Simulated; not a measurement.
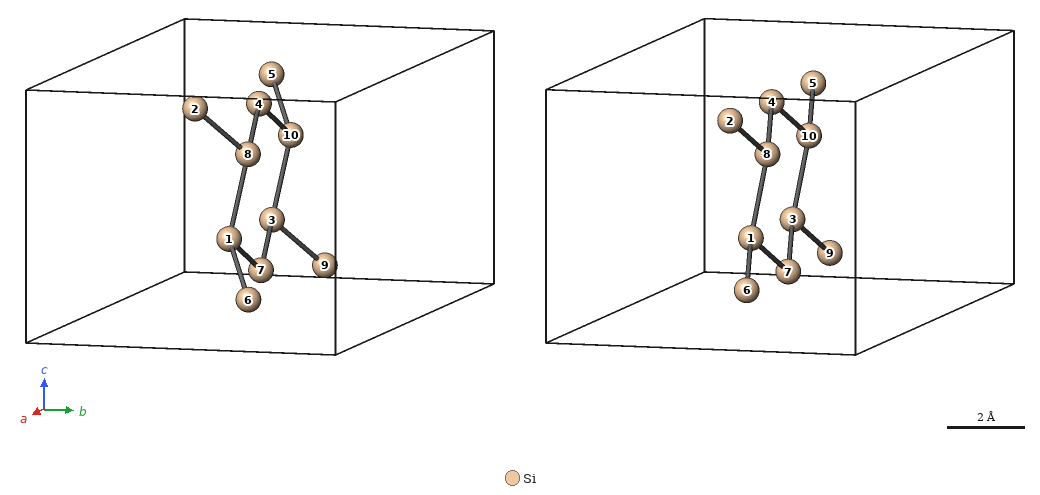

Two geometries of a wire of composition Si, drawn at one scale. One is the start of a relaxation, the other its converged end. A ball-and-stick model of the cell of the calculation, with the vacuum cut short, seen slightly off an axis.

Level of theory: DFT PBE, scalar-relativistic, plane waves, PAW. Set-up: plane-wave cutoff 420 eV; k-point mesh 1 × 1 × 8; occupations gaussian; smearing width 0.05 eV; no spin polarisation; cell relaxed at fixed a, b, alpha, beta, gamma; force threshold 0.02 eV/Å; at most 45 steps.

### Which one is relaxed?

The left one is the relaxed one. Case: armchair ribbon, 5 formula units a period. The energy falls by 0.928 eV per cell of the calculation in 8 accepted moves (10 points after the start). Largest force component: 0.47 eV/Å at the start, 0.0047 eV/Å at the end. The line search rejected the trial step at point 8 of the run, counted from 0. The SCF was repeated once at an unchanged geometry on a basis and grid sized afresh for the cell, which shifted the energy by less than 0.05 meV per cell of the calculation at most. The largest moves relative to the centre of the atoms, 0.65 Å, are those of Si2, Si5, Si6 and Si9. Along the periodic axis the drawn cell goes c 6.701 → 6.693 Å (−0.1 %). Some distances before and after: Si2–Si6 2.279 → 2.236 Å, Si1–Si8 2.279 → 2.319 Å, Si1–Si6 2.279 → 2.299 Å, Si4–Si7 2.279 → 2.292 Å. Bond angles that change, for instance: Si6–Si2–Si8 116.2° → 99.9°, Si6–Si1–Si7 116.2° → 105.1°, Si1–Si7–Si3 116.2° → 121.9°. The run took 58 s on 4 threads of Arm Neoverse V1, on a shared host, peak memory 1.5 GiB.
